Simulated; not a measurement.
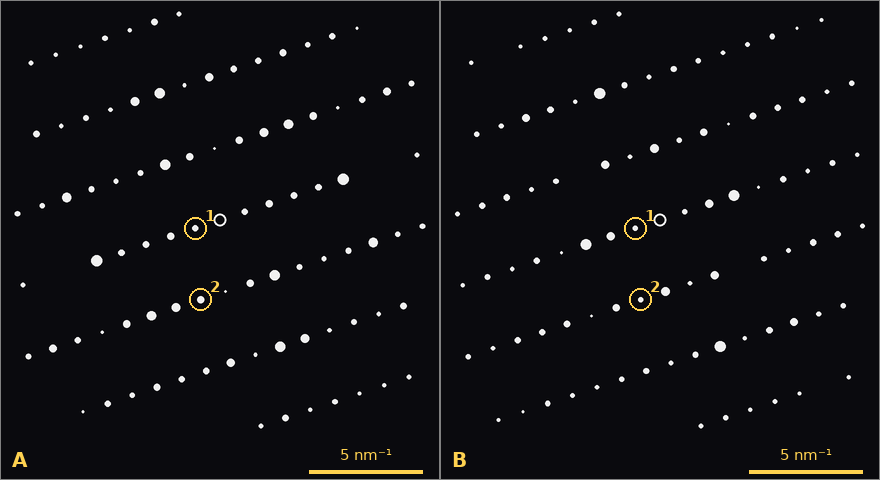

Kinematic electron diffraction patterns (200 kV, B = 0.5 Å², same scale) along [1-10] of the run's own cell, for the start and the end of one relaxation of SeBr3O with DFT, PAW plane waves, pbe. k mesh 5×5×2. The start is a generated model structure, and the relaxation ends in the nearest stationary point of its symmetry, not necessarily the ground state. Spot 1 is 0 0 -1 and spot 2 is 1 1 -1 in both.

Start structure:

```yaml
crystal:
  lattice:
    - [0.00000, 3.93276, 0.00000]
    - [8.59040, -1.96638, 0.00000]
    - [3.80708, 0.00000, -8.68514]
  atoms:
    - { symbol: O, position: [0.73100, 0.46200, 0.57900] }
    - { symbol: O, position: [0.26900, 0.53800, 0.42100] }
    - { symbol: Se, position: [0.19600, 0.39200, 0.68490] }
    - { symbol: Se, position: [0.80400, 0.60800, 0.31510] }
    - { symbol: Br, position: [0.33000, 0.66000, 0.75050] }
    - { symbol: Br, position: [0.67000, 0.34000, 0.24950] }
    - { symbol: Br, position: [0.61690, 0.23380, 0.93410] }
    - { symbol: Br, position: [0.38310, 0.76620, 0.06590] }
    - { symbol: Br, position: [0.04790, 0.09580, 0.64970] }
    - { symbol: Br, position: [0.95210, 0.90420, 0.35030] }
```

> Which pattern belongs to the start structure, and which to the relaxed one?

B is the start: its cell gives d(1) = 8.685 Å, d(2) = 2.754 Å and an angle of 58.1°. The spot positions hardly differ, so the intensities decide: those computed from the start structure match B, and A is the relaxed structure.

> Name reflections whose intensity changes strongly on relaxation.

0 0 7, 0 0 6 fade out of sight; 1 1 3 comes into sight; 1 1 -3 goes from 0.023 to 55 % of the strongest spot; 1 1 0 goes from 46 to 0.099 % of the strongest spot; 2 2 3 goes from 1 to 43 % of the strongest spot.

> What did the relaxation do to the structure and the energy?

The cell was held fixed; with the mean shift removed, the atoms moved by up to 0.91 Å relative to the cell; the space group stayed C2/m (No. 12); the free energy fell by 220 meV an atom.

Cost: the run behind this (10 atoms in its input) took 7.7 min of wall time on 2 threads of Arm Neoverse N1, with a peak memory of 0.74 GiB. Command: `dft run input.yaml --threads 2 --pin off --max-ram 3584MiB --backend cpu --events-out ev --progress --plain --runs-dir out`. The host was shared, and the program was a development build.
